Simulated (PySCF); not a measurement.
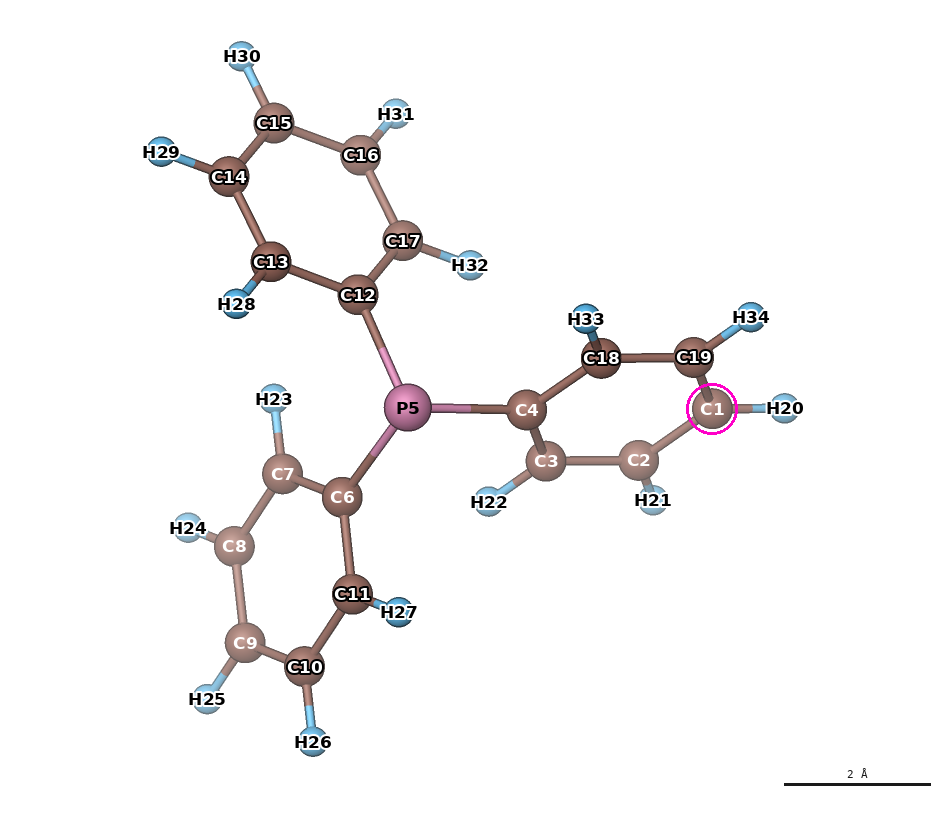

Orthographic view. Distant atoms are faded towards the background colour. Computed geometry: GFN2-xTB optimisation. No frequency run is at hand to confirm it as a minimum.

Question: Name the neighbours of the circled atom.

Answer: The circled atom is C1; it is bonded to C2, C19, H20.

Question: What is the shortest path along bonds from the circled atom to H22?

Answer: C1–C2–C3–H22, 3 bonds; through space the two are 3.38 Å apart.

Question: Of C3 and C4, which is nearer the viewer?

Answer: C4; the bond to C3 points away from the viewer, so it looks shorter than its 1.39 Å.

The KT3/pcSseg-1 NMR shielding run behind this (34 atoms in its input) took 51 s of wall time on one thread of AMD EPYC 7R43, with a peak memory of 0.58 GiB. The host was shared with other jobs, which can slow a run.
